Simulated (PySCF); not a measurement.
```yaml
atoms:
  - { symbol: C, position_ang: [-1.4724, 1.0940, 1.3089] }
  - { symbol: N, position_ang: [-0.3286, 0.6715, 1.0203] }
  - { symbol: C, position_ang: [0.0721, 0.3079, -0.2482] }
  - { symbol: C, position_ang: [-0.5913, -0.5701, -1.0176] }
  - { symbol: Si, position_ang: [-2.2033, -1.4432, -0.6527] }
  - { symbol: C, position_ang: [1.4181, 0.8562, -0.5898] }
  - { symbol: Si, position_ang: [2.7466, 0.0903, 0.5508] }
  - { symbol: H, position_ang: [-1.6966, 1.3034, 2.3456] }
  - { symbol: H, position_ang: [-2.2598, 1.2869, 0.5757] }
  - { symbol: H, position_ang: [-0.1030, -0.8472, -1.9447] }
  - { symbol: H, position_ang: [-2.1274, -2.8018, -1.1982] }
  - { symbol: H, position_ang: [-2.4698, -1.5071, 0.7870] }
  - { symbol: H, position_ang: [-3.3183, -0.7427, -1.3073] }
  - { symbol: H, position_ang: [1.4169, 1.9387, -0.4498] }
  - { symbol: H, position_ang: [1.6466, 0.6560, -1.6359] }
  - { symbol: H, position_ang: [4.0503, 0.5902, 0.0991] }
  - { symbol: H, position_ang: [2.5046, 0.4898, 1.9332] }
  - { symbol: H, position_ang: [2.7066, -1.3663, 0.4117] }
```

Geometry: GFN2-xTB.

Computed with PBE0/pcSseg-1, SCF density, gas phase, non-relativistic in PySCF.

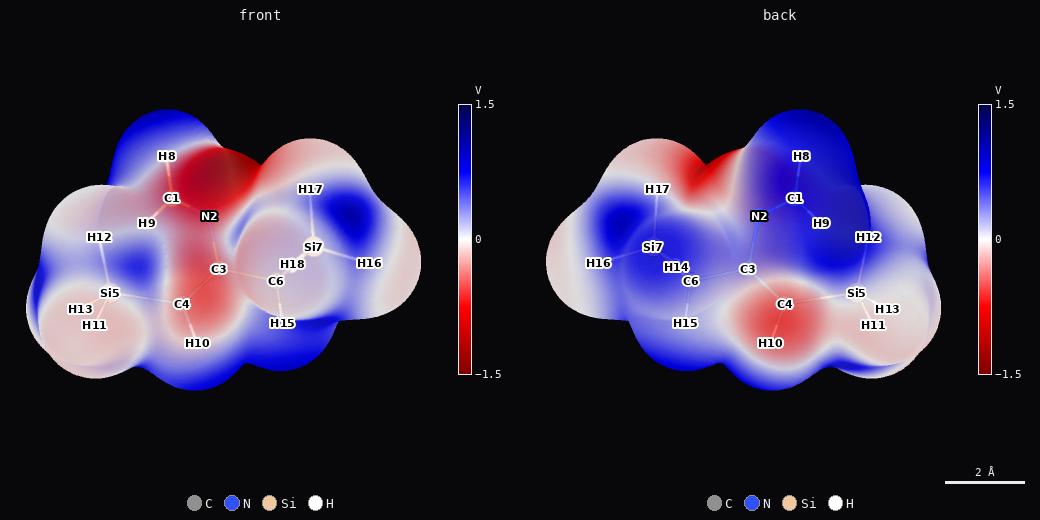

C₄H₁₁NSi₂. The molecular electrostatic potential painted on the density surface at 0.002 e/bohr³, seen from the front and from behind; the colour scale runs from red (negative) to blue (positive).

Question: Which sites attract a positive test charge, and which a negative one?

Answer: A positive charge is drawn to the negative regions and a negative charge to the positive ones. The most negative region (about −1.3 V) lies over N2, the most positive (about +1.1 V) over Si7, H8 and H9. N2 is a likely acceptor of a hydrogen bond.

Question: How polar is the molecule by this calculation?

Answer: Its dipole moment is 1.34 D.

The PBE0/pcSseg-1 NMR shielding run behind this (18 atoms in its input) took 37 s of wall time on one thread of Intel Xeon Platinum 8488C, with a peak memory of 0.84 GiB. The host was shared with other jobs.
